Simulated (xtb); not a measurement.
# SiNH4Cl (SMILES N[SiH2]Cl): GFN2-xTB

Aim: a geometry optimisation of SiNH4Cl. 

Program for the calculation: xtb 6.7.1.

5 further runs of the same task are left out: 5 set aside as unsound or not needed.

## Step 1: The molecule

SiNH4Cl has 7 atoms, charge 0, and is taken as a singlet. SMILES: `N[SiH2]Cl`. Geometry: a rough force-field guess. This is one conformer, not always the lowest. The run starts from this shape.

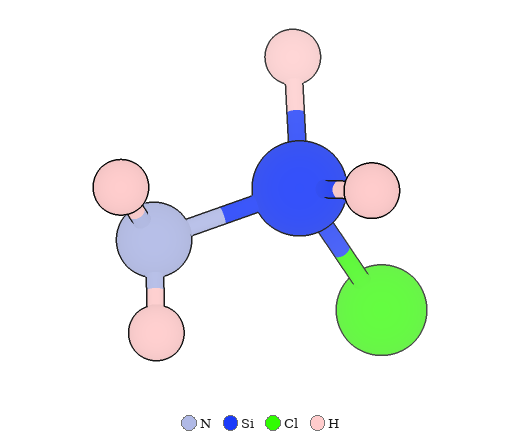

The structure, seen from a chosen angle (nitrogen light blue, silicon blue, chlorine green, hydrogen pink).

## Step 2: A structure relaxation at GFN2-xTB

Input file xtb.inp:

```
$chrg 0
$spin 0
$end
```

Input file struc.tmol:

```
$coord
     -1.473230486758     -0.527800506608     -1.326776712100  n
      1.056545876278      0.015495754222      0.415550774805  si
      1.100954440207     -2.580987941014      3.223305850774  cl
     -1.675809127318      1.084324850310     -2.516737252777  h
     -3.083088172327     -0.498698724289     -0.212405216408  h
      0.826188261686      2.594216023886      1.539937818958  h
      3.364090447059     -0.215050832982     -1.209235747148  h
$end
```

The run is started by

```
$ xtb struc.tmol --input xtb.inp --gfn 2 --json -o -P 1 > out.txt 2> xtb.err
```

What it wrote:

```text
* xtb version 6.7.1
[...]
          :  # basis functions                  28          :
[...]
          :  # electrons                        20          :
[...]
          :  Hamiltonian                  GFN2-xTB          :
[...]
          :  net charge                          0          :
          :  unpaired electrons                  0          :
[...]
   *** convergence criteria satisfied after 15 iterations ***
[...]
   *** GEOMETRY OPTIMIZATION CONVERGED AFTER 10 ITERATIONS ***
[...]
   *** convergence criteria satisfied after 3 iterations ***
[...]
         ::                     SUMMARY                     ::
         :::::::::::::::::::::::::::::::::::::::::::::::::::::
         :: total energy             -11.304258816031 Eh    ::
         :: gradient norm              0.000360709821 Eh/a0 ::
         :: HOMO-LUMO gap              6.020154670899 eV    ::
         ::.................................................::
         :: SCC energy               -11.385989401276 Eh    ::
         :: -> isotropic ES            0.030148920629 Eh    ::
         :: -> anisotropic ES          0.002596611689 Eh    ::
         :: -> anisotropic XC          0.001753644591 Eh    ::
         :: -> dispersion             -0.003616850795 Eh    ::
         :: repulsion energy           0.081730585245 Eh    ::
         :: add. restraining           0.000000000000 Eh    ::
         :: total charge               0.000000000000 e     ::
         :::::::::::::::::::::::::::::::::::::::::::::::::::::
[...]
        10        2.0000           -0.4002331             -10.8909 (HOMO)
        11                         -0.1789964              -4.8707 (LUMO)
[...]
     #   Z          covCN         q      C6AA      α(0)
     1   7 n        2.542    -0.392    30.177     8.158
     2  14 si       3.463     0.500   102.269    19.665
     3  17 cl       0.805    -0.279   107.928    15.892
     4   1 h        0.861     0.152     1.385     1.844
     5   1 h        0.861     0.167     1.293     1.781
     6   1 h        0.918    -0.075     4.754     3.410
     7   1 h        0.920    -0.074     4.725     3.400
[...]
     #   Z sym  total        # sym  WBO       # sym  WBO       # sym  WBO
 ---------------------------------------------------------------------------
     1   7 n    3.225 --     2 si   1.186     4 h    0.970     5 h    0.959
     2  14 si   4.021 --     1 n    1.186     3 cl   1.055     7 h    0.885
                             6 h    0.880
     3  17 cl   1.161 --     2 si   1.055
     4   1 h    0.977 --     1 n    0.970
     5   1 h    0.972 --     1 n    0.959
     6   1 h    0.994 --     2 si   0.880
     7   1 h    0.995 --     2 si   0.885
 ---------------------------------------------------------------------------
[...]
molecular dipole:
                 x           y           z       tot (Debye)
 q only:       -0.278       0.723      -0.682
   full:       -0.439       0.810      -0.711       2.957
molecular quadrupole (traceless):
[...]
          | TOTAL ENERGY              -11.304258816031 Eh   |
          | GRADIENT NORM               0.000360709821 Eh/α |
          | HOMO-LUMO GAP               6.020154670899 eV   |
           -------------------------------------------------
[...]
```

Standard error:

```text
normal termination of xtb
```

It took 0.05 s on 1 thread of Intel Xeon 6975P-C (Granite Rapids), shared host.

Steps, from the record of the run:

| step | energy from the first frame kept (eV) |
| --- | --- |
| 0 | 0.0000 |
| 1 | -0.2956 |
| 2 | -0.3723 |
| 3 | -0.3880 |
| 4 | -0.3949 |
| 5 | -0.3999 |
| 6 | -0.4027 |
| 7 | -0.4030 |
| 8 | -0.4031 |
| 9 | -0.4031 |

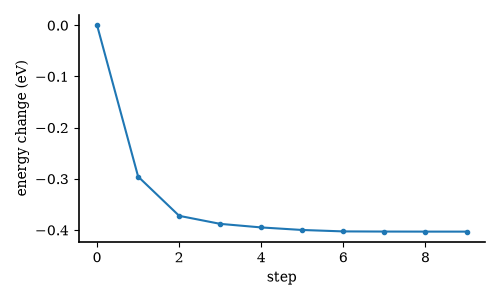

Energy along the run.

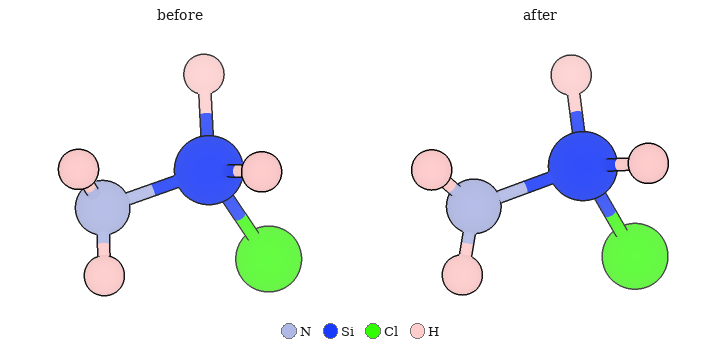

Before and after, at one scale.

After the run. Bond lengths: N1–Si2 1.717 Å, Si2–Cl3 2.014 Å, N1–H4 1.005 Å, N1–H5 1.007 Å, Si2–H6 1.465 Å, Si2–H7 1.457 Å. Angles: N1–Si2–Cl3 105.2°, N1–Si2–H6 116.1°, N1–Si2–H7 106.6°, Cl3–Si2–H6 106.7°, Cl3–Si2–H7 110.3°, Si2–N1–H4 120.1°, Si2–N1–H5 120.3°, H6–Si2–H7 111.7°, H4–N1–H5 110.6°.

## Step 3: What came out

At GFN2-xTB:

```
                      quantity         value
       total energy at the end  -11.30426 Eh
                 dipole moment        2.96 D
                   HOMO energy     -10.89 eV
                   LUMO energy      -4.87 eV
                 HOMO–LUMO gap       6.02 eV
             dispersion energy  -9.50 kJ/mol
mean polarisability (D4 model)    54.1 bohr³
```

**Reading.** At the final geometry: Bond lengths: N1–Si2 1.717 Å, Si2–Cl3 2.014 Å, N1–H4 1.005 Å, N1–H5 1.007 Å, Si2–H6 1.465 Å, Si2–H7 1.457 Å. Angles: N1–Si2–Cl3 105.2°, N1–Si2–H6 116.1°, N1–Si2–H7 106.6°, Cl3–Si2–H6 106.7°, Cl3–Si2–H7 110.3°, Si2–N1–H4 120.1°, Si2–N1–H5 120.3°, H6–Si2–H7 111.7°, H4–N1–H5 110.6°. The optimisation took 10 steps and changed the energy by -0.403 eV. Mulliken charges run from -0.39 on N1 to +0.50 on Si2.
